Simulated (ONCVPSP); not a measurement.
# Pseudopotential generation for germanium: ONCV, PBEsol

Do these settings give a usable potential? It is generated, then checked for transferability, scattering, ghosts and hardness.

Program: ONCVPSP 4.0.1. Reference atom: PBEsol, scalar-relativistic, spherical and spin-unpolarised. All values are calculated.

### 1 The atom and the settings

The settings as typed:

```json
{
  "element": "germanium (Ge, Z = 32)",
  "type": "optimised norm-conserving Vanderbilt (ONCV)",
  "frozen core": "[Ne]",
  "valence charge": "22",
  "reference configuration": "3s2 3p6 3d10 4s2 4p2",
  "partial waves": "3s+4s: rc 1.20 bohr, ncon 4, nbas 8, qcut 8.6 1/bohr, 2 projectors; 3p+4p: rc 1.20 bohr, ncon 4, nbas 8, qcut 9.4 1/bohr, 2 projectors; 3d: rc 1.30 bohr, ncon 4, nbas 8, qcut 9.7 1/bohr, 2 projectors, debl 0.4 Ha",
  "local potential": "polynomial inside 1.05 bohr (lpopt 5, dvloc0 2 Ha)",
  "core correction": "Teter function fitted to the true core (icmod 2), fcfact 0.7"
}
```

### 2 Generation

Ge.dat

```
# ATOM AND REFERENCE CONFIGURATION
# atsym  z   nc   nv     iexc    psfile
  Ge 32.00    3    5  -116133      upf
#
#   n    l    f
    1    0    2.00
    2    0    2.00
    2    1    6.00
    3    0    2.00
    3    1    6.00
    3    2   10.00
    4    0    2.00
    4    1    2.00
#
# PSEUDOPOTENTIAL AND OPTIMIZATION
# lmax
    2
#
#   l,   rc,      ep,       ncon, nbas, qcut
    0    1.20    0.00    4    8    8.60
    1    1.20    0.00    4    8    9.40
    2    1.30    0.00    4    8    9.70
#
# LOCAL POTENTIAL
# lloc, lpopt,  rc(5),   dvloc0
    4    5    1.05    2.00
#
# VANDERBILT-KLEINMAN-BYLANDER PROJECTORs
# l, nproj, debl
    0    2    3.50
    1    2    0.80
    2    2    0.40
#
# MODEL CORE CHARGE
# icmod, fcfact, rcfact
    2    0.70    0.75
#
# LOG DERIVATIVE ANALYSIS
# epsh1, epsh2, depsh
   -8.00    5.00    0.04
#
# OUTPUT GRID
# rlmax, drl
    6.00    0.01
#
# TEST CONFIGURATIONS
# ncnf
    4
# nvcnf
#   n    l    f
    5
    3    0    2.00
    3    1    6.00
    3    2   10.00
    4    0    2.00
    4    1    1.00
#
    5
    3    0    2.00
    3    1    6.00
    3    2   10.00
    4    0    2.00
    4    1    0.00
#
    5
    3    0    2.00
    3    1    6.00
    3    2   10.00
    4    0    1.00
    4    1    0.00
#
    5
    3    0    2.00
    3    1    6.00
    3    2   10.00
    4    0    2.00
    4    1    1.50
#
```

Launch:

```bash
$ oncvpsp.x < Ge.dat > Ge.out
```

What the program wrote to Ge.out (without the consistency checks and plot data):

```text
ONCVPSP  (Optimized Norm-Conservinng Vanderbilt PSeudopotential)
scalar-relativistic version 4.0.1

#   n    l    f        energy (Ha)
    1    0    2.00    -4.0247926E+02
    2    0    2.00    -5.0369946E+01
    2    1    6.00    -4.4028549E+01
    3    0    2.00    -6.1781554E+00
    3    1    6.00    -4.2418163E+00
    3    2   10.00    -1.0772108E+00
    4    0    2.00    -4.3157489E-01
    4    1    2.00    -1.4321623E-01

Reference configufation results
  iterations    26
  all-electron total energy (Ha)   -2.09729404D+03

Begin loop to  construct optimized pseudo wave functions
and semi-local pseudopoentials for all angular momenta

Calculating optimized projector #   1

 for l=   0

    Fraction of norm inside rc  0.979458
    Optimizing pswf for qcut=   8.59 a_B^-1,  ecut=  36.92 Ha
    Residual kinetic energy error=  8.99D-06 Ha

    Energy error per electron        Cutoff
         Ha          eV             Ha
         0.01000     0.27211       17.40
         0.00100     0.02721       21.89
         0.00010     0.00272       25.82
         0.00001     0.00027       34.46

Calculating optimized projector #   2

 for l=   0

    Fraction of norm inside rc  0.091054
    Optimizing pswf for qcut=   8.59 a_B^-1,  ecut=  36.92 Ha
    Residual kinetic energy error=  6.99D-05 Ha

    Energy error per electron        Cutoff
         Ha          eV             Ha
         0.01000     0.27211       13.29
         0.00100     0.02721       17.90
         0.00010     0.00272       34.64
         0.00001     0.00027      132.05

Calculating optimized projector #   1

 for l=   1

    Fraction of norm inside rc  0.964506
    Optimizing pswf for qcut=   9.39 a_B^-1,  ecut=  44.12 Ha
    Residual kinetic energy error=  5.00D-04 Ha

    Energy error per electron        Cutoff
         Ha          eV             Ha
         0.01000     0.27211       35.13
         0.00100     0.02721       41.95
         0.00010     0.00272      114.33
         0.00001     0.00027      150.03

Calculating optimized projector #   2

 for l=   1

    Fraction of norm inside rc  0.036007
    Optimizing pswf for qcut=   9.39 a_B^-1,  ecut=  44.12 Ha
    Residual kinetic energy error=  1.11D-04 Ha

    Energy error per electron        Cutoff
         Ha          eV             Ha
         0.01000     0.27211       27.52
         0.00100     0.02721       36.99
         0.00010     0.00272       44.50
         0.00001     0.00027       96.39

WARNING wellstate: negative energy specified for n= 4 l=  2
WARNING scattering state with energy  0.25000000
WARNING will be used for the first projector

   Wellstate for l =  2  n =  4
     eigenvalue =   0.2500
     asymptotic potential =   0.7500
     half-point radius =  6.1243

Calculating optimized projector #   1

 for l=   2

    Fraction of norm inside rc  0.913339
    Optimizing pswf for qcut=   9.69 a_B^-1,  ecut=  46.93 Ha
    Residual kinetic energy error=  2.64D-03 Ha

    Energy error per electron        Cutoff
         Ha          eV             Ha
         0.01000     0.27211       42.36
         0.00100     0.02721       81.92
         0.00010     0.00272      142.85
         0.00001     0.00027      198.25

Calculating optimized projector #   2

 for l=   2

    Fraction of norm inside rc  0.019843
    Optimizing pswf for qcut=   9.69 a_B^-1,  ecut=  46.93 Ha
    Residual kinetic energy error=  3.24D-04 Ha

    Energy error per electron        Cutoff
         Ha          eV             Ha
         0.01000     0.27211       33.60
         0.00100     0.02721       42.93
         0.00010     0.00272       61.47
         0.00001     0.00027      140.82

Construct Vanderbilt / Kleinmman-Bylander projectors

B matrix Hermiticity error, ll=   0
   1   2    1.0049E-03

  Orthonormal projector coefficients  4.0821E+00 -1.3281E+00

B matrix Hermiticity error, ll=   1
   1   2    4.6321E-04

  Orthonormal projector coefficients -5.8349E+00 -1.7421E+00

B matrix Hermiticity error, ll=   2
   1   2    9.9364E-05

  Orthonormal projector coefficients -1.2168E+01 -5.1697E+00

Model core correction analysis
  based on d2Exc/dn_idn_j

d2excae - all-electron derivatives

   -4.547468D-02   -4.277928D-02   -3.458453D-02   -2.709125D-03
   -1.245222D-03
   -4.277940D-02   -4.166248D-02   -3.416317D-02   -3.172959D-03
   -1.433606D-03
   -3.458480D-02   -3.416333D-02   -3.319715D-02   -6.060385D-03
   -2.761539D-03
   -2.709076D-03   -3.172854D-03   -6.059872D-03   -3.190151D-02
   -2.442853D-02
   -1.245233D-03   -1.433608D-03   -2.761451D-03   -2.442777D-02
   -2.641471D-02

d2excps - pseudofunction derivatives with no core correction

   -6.623964D-02   -4.654185D-02   -3.122988D-02   -4.847695D-03
   -1.747456D-03
   -4.654339D-02   -4.381544D-02   -3.458677D-02   -3.519564D-03
   -1.644700D-03
   -3.122972D-02   -3.458687D-02   -3.382845D-02   -5.544034D-03
   -2.616504D-03
   -4.849532D-03   -3.519494D-03   -5.543521D-03   -3.201557D-02
   -2.443434D-02
   -1.747586D-03   -1.644714D-03   -2.616412D-03   -2.443357D-02
   -2.641727D-02

rms 2nd derivative error    4.463131E-03

amplitude prefactor, scale prefactor
   14.4356    1.1362

d2excps - pseudofunction derivatives with core correction

   -4.575255D-02   -4.137888D-02   -3.042172D-02   -3.080217D-03
   -1.469418D-03
   -4.137894D-02   -4.188802D-02   -3.428216D-02   -3.090224D-03
   -1.540667D-03
   -3.042183D-02   -3.428225D-02   -3.383585D-02   -5.474633D-03
   -2.597863D-03
   -3.080188D-03   -3.090134D-03   -5.474117D-03   -3.186259D-02
   -2.441131D-02
   -1.469437D-03   -1.540677D-03   -2.597771D-03   -2.441054D-02
   -2.641174D-02

rms 2nd derivative error    1.269654E-03

Pseudoatom total energy -278.048893

Diagnostic tests using Vanderbilt-Kleinman-Bylander pseudopotentials
  1 or more projectors used as specified by nproj input data

   l    rcore       rmatch      e in        delta e   norm test  slope test

   0   1.2039869   1.2405425  -6.1781554   0.0000115   1.0003825   1.0003426
   0   1.2039869   1.2405425  -0.4315749   0.0000074   1.0000381   1.0000287

   1   1.2039869   1.2405425  -4.2418163  -0.0000059   1.0003148   1.0003050
   1   1.2039869   1.2405425  -0.1432162   0.0000091   1.0000613   1.0000526

   2   1.3013542   1.3408661  -1.0772108  -0.0000056   1.0002053   1.0002243
   2   1.3013542   1.3408661   0.2500000   0.0000117   1.0003109   1.0003109

 Testing for bound ghosts
   n   l    E NL Schr. Eq   E Basis Diag.   E Cutoff

   1   0       -6.178144       -6.178144    182.80
   2   0       -0.431567       -0.352299    182.80

   2   1       -4.241822       -4.241818    210.18
   3   1       -0.143207        0.044471    210.18

   3   2       -1.077216       -1.077010    204.01

 Testing for highly-localized positive-energy ghosts
       l    <radius>/rc     E Basis Diag.   E Cutoff

Test configuration 0

   n   l     f        eae           eps        diff
   1   0  2.0000 -402.47925915
   2   0  2.0000  -50.36994596
   2   1  6.0000  -44.02854919
   3   0  2.0000   -6.17815540   -6.17814389    1.15D-05
   3   1  6.0000   -4.24181632   -4.24182218   -5.86D-06
   3   2 10.0000   -1.07721084   -1.07721639   -5.55D-06
   4   0  2.0000   -0.43157489   -0.43156744    7.44D-06
   4   1  2.0000   -0.14321623   -0.14320717    9.07D-06

    Total energies and differences
      AE_ref= -2.09729404D+03  AE_tst= -2.09729404D+03  dif=  0.00D+00
      PS_ref= -2.78048893D+02  PS_tst= -2.78048893D+02  dif=  9.26D-11
      PSP excitation error= -9.26D-11

Test configuration 1

   n   l     f        eae           eps        diff
   1   0  2.0000 -402.81481964
   2   0  2.0000  -50.70273372
   2   1  6.0000  -44.36169648
   3   0  2.0000   -6.51055147   -6.51071951   -1.68D-04
   3   1  6.0000   -4.57423367   -4.57440111   -1.67D-04
   3   2 10.0000   -1.40889149   -1.40911654   -2.25D-04
   4   0  2.0000   -0.73106627   -0.73104250    2.38D-05
   4   1  1.0000   -0.41368296   -0.41366484    1.81D-05

    Total energies and differences
      AE_ref= -2.09729404D+03  AE_tst= -2.09702014D+03  dif=  2.74D-01
      PS_ref= -2.78048893D+02  PS_tst= -2.77774970D+02  dif=  2.74D-01
      PSP excitation error= -2.26D-05

Test configuration 2

   n   l     f        eae           eps        diff
   1   0  2.0000 -403.22436181
   2   0  2.0000  -51.10592045
   2   1  6.0000  -44.76566347
   3   0  2.0000   -6.91266269   -6.91362492   -9.62D-04
   3   1  6.0000   -4.97630339   -4.97697005   -6.67D-04
   3   2 10.0000   -1.80910453   -1.80979931   -6.95D-04
   4   0  2.0000   -1.07613442   -1.07610480    2.96D-05

    Total energies and differences
      AE_ref= -2.09729404D+03  AE_tst= -2.09645239D+03  dif=  8.42D-01
      PS_ref= -2.78048893D+02  PS_tst= -2.77207172D+02  dif=  8.42D-01
      PSP excitation error= -7.52D-05

Test configuration 3

   n   l     f        eae           eps        diff
   1   0  2.0000 -403.75293915
   2   0  2.0000  -51.62171909
   2   1  6.0000  -45.28256486
   3   0  2.0000   -7.42891696   -7.43508082   -6.16D-03
   3   1  6.0000   -5.49206982   -5.49529962   -3.23D-03
   3   2 10.0000   -2.31953567   -2.32180732   -2.27D-03
   4   0  1.0000   -1.48424128   -1.48455473   -3.13D-04

    Total energies and differences
      AE_ref= -2.09729404D+03  AE_tst= -2.09517392D+03  dif=  2.12D+00
      PS_ref= -2.78048893D+02  PS_tst= -2.75928444D+02  dif=  2.12D+00
      PSP excitation error= -3.29D-04

Test configuration 4

   n   l     f        eae           eps        diff
   1   0  2.0000 -402.63642531
   2   0  2.0000  -50.52612253
   2   1  6.0000  -44.18485837
   3   0  2.0000   -6.33420474   -6.33422091   -1.62D-05
   3   1  6.0000   -4.39788099   -4.39793251   -5.15D-05
   3   2 10.0000   -1.23302702   -1.23311431   -8.73D-05
   4   0  2.0000   -0.57417100   -0.57415515    1.58D-05
   4   1  1.5000   -0.27169449   -0.27168159    1.29D-05

    Total energies and differences
      AE_ref= -2.09729404D+03  AE_tst= -2.09719096D+03  dif=  1.03D-01
      PS_ref= -2.78048893D+02  PS_tst= -2.77945810D+02  dif=  1.03D-01
      PSP excitation error= -6.41D-06
```

It took 3.8 s on 1 thread, shared host.

The projector energies used in the d channel were -1.077, 0.250 Ha; the program set a typed value aside.

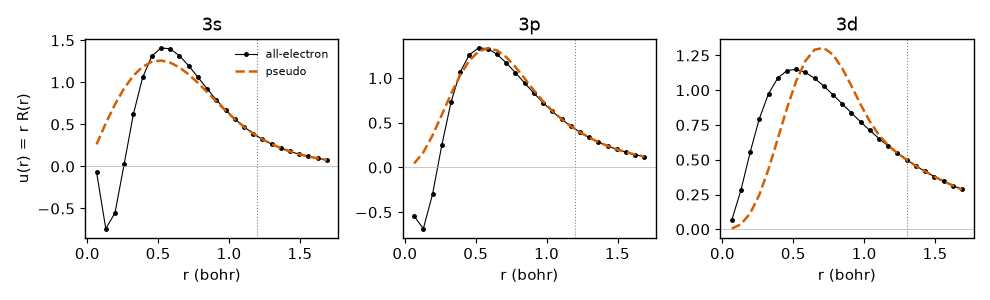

Bound waves of the atom and their pseudo partners (3s, 3p, 3d), with the matching radii dotted. The curves join 26 sampled radii, too few to resolve the innermost nodes.

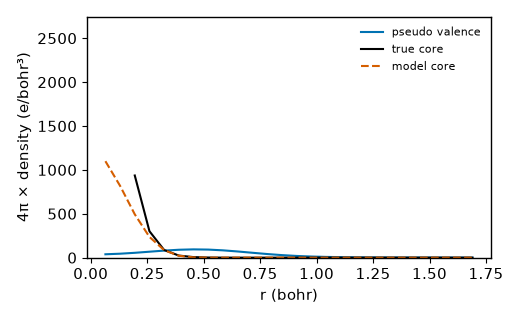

Valence density, true core and model core. The true core is left out near the nucleus, where the program caps it.

### 3 Transferability, from the output's test configurations

Excitation and ionisation energies from 3s2 3p6 3d10 4s2 4p2, with the error of the potential.

| valence configuration | charge | ΔE all-electron (eV) | error AE − PS (meV) |
| --- | --- | --- | --- |
| 3s2 3p6 3d10 4s2 4p1 | +1 | 7.453 | -0.6 |
| 3s2 3p6 3d10 4s2 4p0 | +2 | 22.902 | -2.0 |
| 3s2 3p6 3d10 4s1 4p0 | +3 | 57.691 | -9.0 |
| 3s2 3p6 3d10 4s2 4p1.5 | +0.5 | 2.805 | -0.2 |

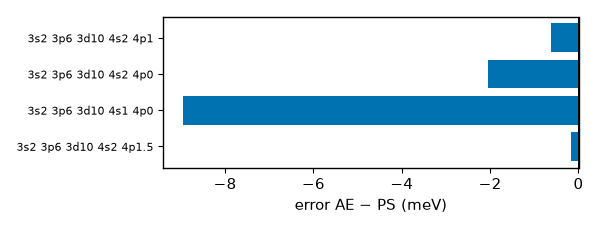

Error of the potential in each test configuration.

### 4 Scattering by logarithmic derivatives

Taken from the files of the generation run. The phase is arctan(r·R′/R) of the radial function R, unwrapped, with energies in Ha. A pole is an energy at which the radial function vanishes at the test radius. The pseudo phase is shifted by a multiple of π to meet the all-electron one at the reference energy. Levels narrower than the energy grid can be missing from the poles. The last column is the largest difference on the grid between −0.5 and +0.5 Ha.

| channel | radius (bohr) | reference (Ha) | poles AE | poles PS | window around the reference with phases within 0.05 rad (Ha) | largest difference near zero (rad) |
| --- | --- | --- | --- | --- | --- | --- |
| s | 1.22 | -0.43 | -5.82 | -5.82 | the whole range | 0.000 |
| p | 1.22 | -0.14 | -3.77 | -3.77 | the whole range | 0.000 |
| d | 1.32 | -1.08 | -0.60 | -0.60 | the whole range | 0.000 |

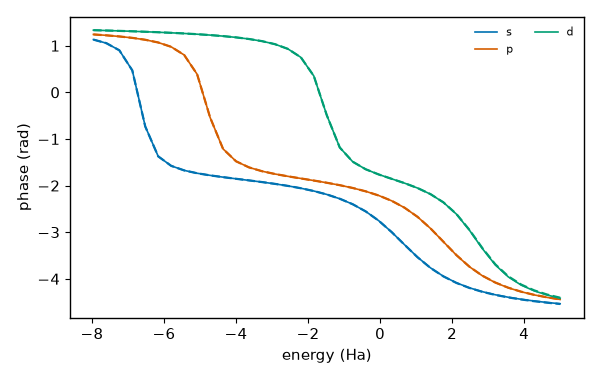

All-electron (solid) and pseudo (dashed) phases against energy.

### 5 Plane-wave cutoff and ghosts

From the same output: the cutoffs (Ha) at which the residual kinetic energy of the hardest occupied pseudo-wave falls to 1 and 0.1 mHa per electron are 82 Ha and 143 Ha.

The program's own ghost test: no bound ghost flagged; no localised positive-energy state flagged.

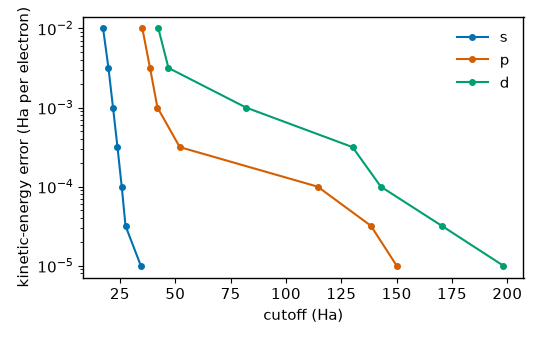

Convergence profile of the first projector's wave in each channel.

### 6 Summary of results

| quantity | value |
| --- | --- |
| cutoffs for 1 and 0.1 mHa per electron, occupied waves | 82 Ha and 143 Ha |
| bound ghosts | none found |
| GHOST(+) flags | none at low energy |
| largest test error (AE − PS) | -9.0 meV, for 3s2 3p6 3d10 4s1 4p0 |
| largest phase difference near zero energy, channels read | 0.000 rad |
| rms error of d²Exc/dn², without and with the model core | 4.46 and 1.27 mHa |
| projector energies reset by the program | d: -1.077, 0.250 Ha |

In words: By total energies transferability is good: the largest error is 9.0 meV on 57.7 eV, for 3s2 3p6 3d10 4s1 4p0. By its cutoff, 82 Ha for the looser tolerance, it is very hard. At the looser tolerance the 3d wave is the slowest; 3p needs 42 Ha. It is free of bound ghosts as far as tested. Near zero energy the phases of the channels with partial waves agree within 0.001 rad. These are tests on the free atom; a crystal test is still owed.
